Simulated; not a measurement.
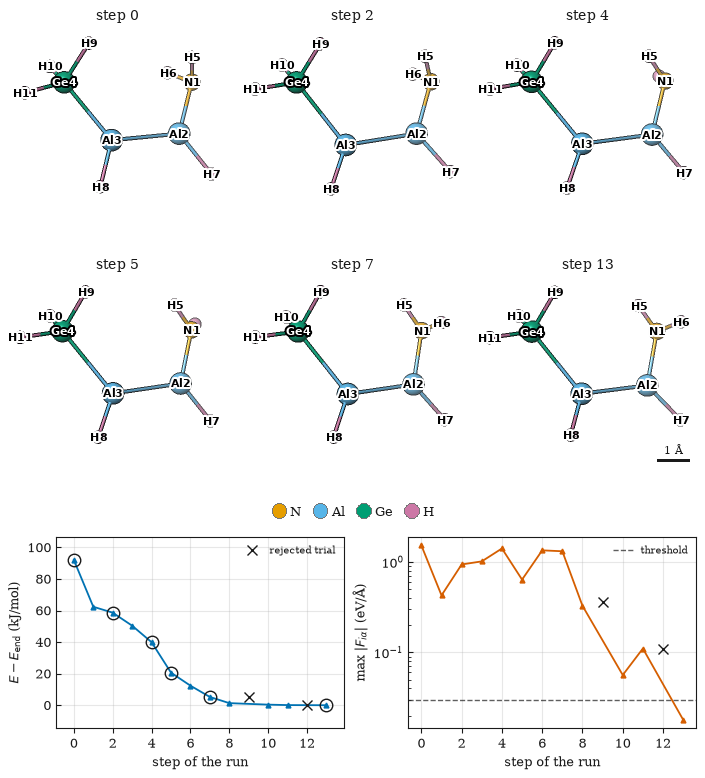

Frames of a relaxation of Al2GeNH7 (coarse preliminary run), marked on the history of the run. Style: ball-and-stick. Shown at a tilt.

The start comes from a force field.

These are results of RKS PBE-D4/def2-SVP, not measurements. Set-up: force threshold 0.03 eV/Å; at most 200 steps.

Question: Describe the path.

Answer: H6 moves most after the best rigid fit: 1.38 Å. Largest moves by element: H 1.38 Å, N 0.21 Å, Al 0.20 Å, Ge 0.13 Å. Near-neighbour distances that change, for instance: Al3–Ge4 2.347 → 2.499 Å, Al2–Al3 2.484 → 2.592 Å, Ge4–H9 1.631 → 1.563 Å, N1–Al2 1.844 → 1.795 Å. Among the angles between lasting bonds that change: Al2–N1–H5 109.6° → 125.1°, Al2–N1–H6 111.4° → 125.4°, Al3–Al2–H7 120.9° → 131.1°. The energy falls by 92.0 kJ/mol in 11 accepted moves (13 points after the start). Largest force component: 1.5 eV/Å at the start, 0.018 eV/Å at the end. The line search rejected the trial steps at points 9, 12 of the run, counted from 0. From step 0 to 2: H6 moves most (0.38 Å), energy −33.4 kJ/mol. From step 2 to 4: H6 moves most (0.37 Å), energy −18.7 kJ/mol. From step 4 to 5: H6 moves most (0.20 Å), energy −19.3 kJ/mol. From step 5 to 7: H6 moves most (0.39 Å), energy −15.4 kJ/mol. From step 7 to 13: H6 moves most (0.22 Å), energy −5.24 kJ/mol.

```csv
step,"E − E(0), kJ/mol","largest force component, eV/Å",note
0,0.00,1.5266,
1,-29.63,0.4281,
2,-33.38,0.9408,
3,-41.63,1.0178,
4,-52.08,1.4136,
5,-71.39,0.6395,
6,-79.62,1.3481,
7,-86.77,1.3168,
8,-90.68,0.3281,
9,-87.03,0.3656,rejected
10,-91.64,0.0562,
11,-91.92,0.1104,
12,-91.91,0.1097,rejected
13,-92.02,0.0180,
```

The run behind this (11 atoms in its input) took 7 s of wall time on 4 threads of AMD EPYC 9R45. Command: `dft run in.yaml --threads 4 --pin off --events-out ev --progress --plain --max-ram 10444MiB`. The host was shared, so the time is rough. The program was a development build.
